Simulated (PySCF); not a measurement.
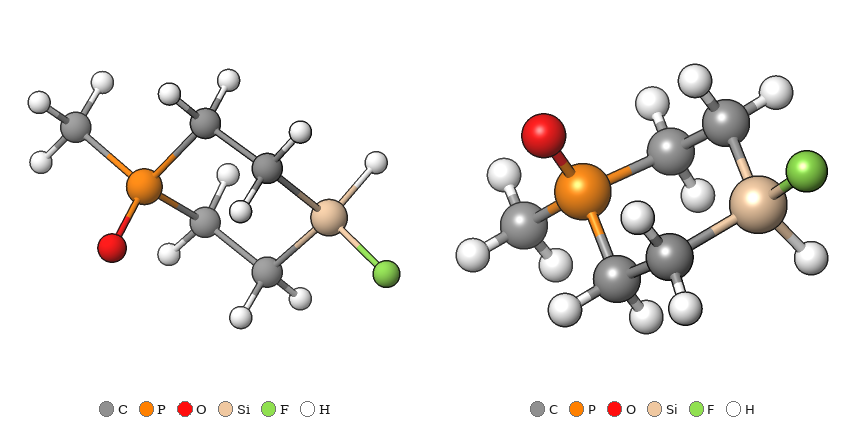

The same structure drawn twice, from different directions.

The computed structure is the end point of a PBE0-D3(BJ)/def2-SVP optimisation. No frequency run is at hand to confirm it as a minimum.

> Count the atoms of each element.

C₅H₁₂FOPSi, 21 atoms: 5 carbon, 12 hydrogen, 1 fluorine, 1 oxygen, 1 phosphorus and 1 silicon.

> How many bonds of each kind are drawn?

11 C–H, 3 C–P, 2 C–C, 2 C–Si, 1 O–P, 1 F–Si, 1 Si–H.

More results for the same structure follow; atom numbers are the same in all pictures, views and colours differ.

**Geometry**

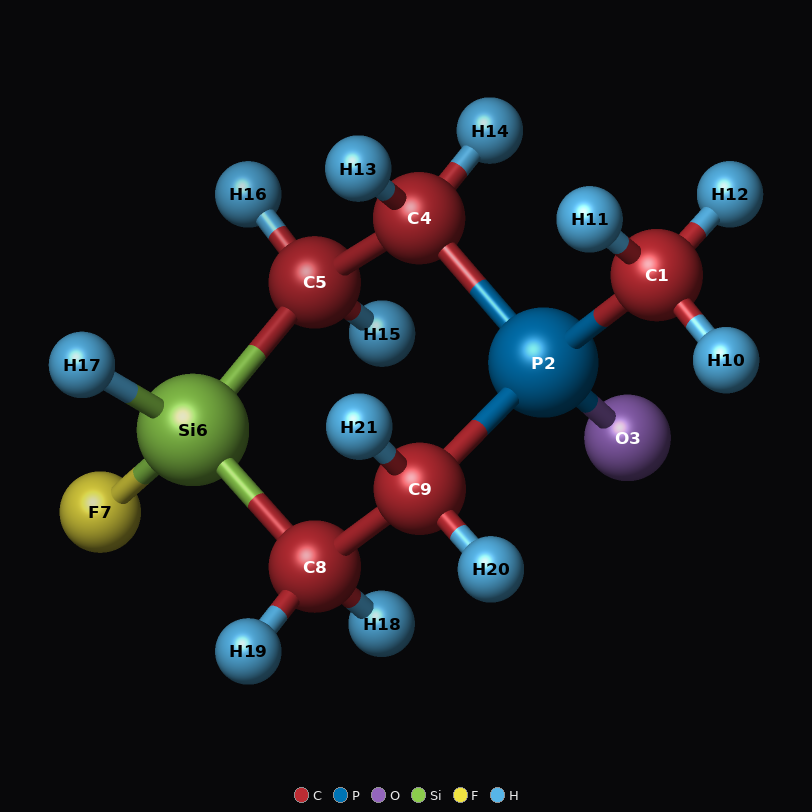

No frequency run is at hand to confirm it as a minimum.

Give the bond lengths. Leave out bonds to hydrogen.

| bond | length (Å) | order |
| --- | --- | --- |
| C1–P2 | 1.813 | single |
| P2–O3 | 1.500 | double |
| P2–C4 | 1.832 | single |
| P2–C9 | 1.832 | single |
| C4–C5 | 1.536 | single |
| C5–Si6 | 1.875 | single |
| Si6–F7 | 1.630 | single |
| Si6–C8 | 1.875 | single |
| C8–C9 | 1.536 | single |

**Electronic properties**

No frequency run is at hand to confirm it as a minimum. Level of theory: ωB97X-D/def2-SVPD, gas phase (PySCF 2.14.0). Excitations: vertical, linear response.

> What is the mean static polarisability?

104.3 bohr³.

> What is the HOMO–LUMO gap?

11.13 eV.

> What is the brightest of the 10 lowest singlets?

8.45 eV.

> Give the HOMO energy (Kohn–Sham orbital) at this level.

−9.39 eV.

**NMR shielding**

The questions are on isotropic NMR shieldings of the C atoms. No frequency run is at hand to confirm it as a minimum. Method: GIAO PBE/pcSseg-1 NMR shielding, non-relativistic, gas phase (PySCF 2.14.0).

Give the isotropic NMR shieldings of the C atoms atom by atom.

```
atom  σ (ppm)
  C1    162.2
  C4    151.2
  C5    170.8
  C8    170.7
  C9    151.1
```

**Charges**

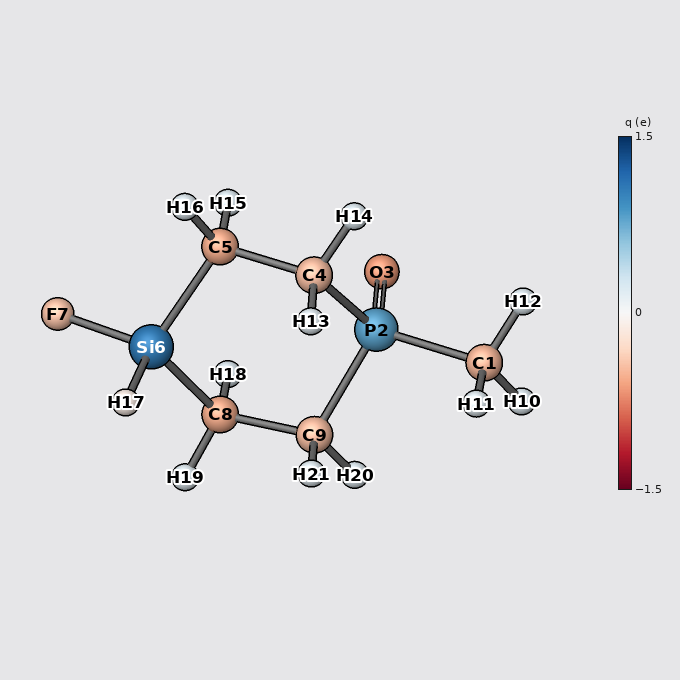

Atoms are coloured by their Mulliken charges. No frequency run is at hand to confirm it as a minimum. Properties computed with PBE0/pcSseg-1, gas phase (PySCF 2.14.0).

> Which atom carries the highest charge (most positive or least negative)?

Si6 (1.05 e).

> And the lowest?

O3 (−0.62 e).

Give the Mulliken charges atom by atom.

| atom | value (e) |
| --- | --- |
| C1 | −0.48 |
| P2 | 0.80 |
| O3 | −0.62 |
| C4 | −0.45 |
| C5 | −0.55 |
| Si6 | 1.05 |
| F7 | −0.43 |
| C8 | −0.54 |
| C9 | −0.45 |
| H10 | 0.16 |
| H11 | 0.14 |
| H12 | 0.17 |
| H13 | 0.15 |
| H14 | 0.17 |
| H15 | 0.18 |
| H16 | 0.16 |
| H17 | −0.11 |
| H18 | 0.18 |
| H19 | 0.16 |
| H20 | 0.17 |
| H21 | 0.15 |

Mulliken values depend strongly on the basis set and can even reverse the polarity of a bond.

Wall-clock times with 21 atoms in the input: PBE0/pcSseg-1 NMR shielding, 58 s; PBE/pcSseg-1 NMR shielding, 60 s; PBE0-D3(BJ)/def2-SVP geometry optimisation, 1.8 min; TDDFT wB97X-D/def2-SVPD, 8.1 min. They ran on one thread of Arm Neoverse V2. The times give a sense of scale, and aren't a controlled comparison. The hosts were shared with other jobs, which can slow a run.
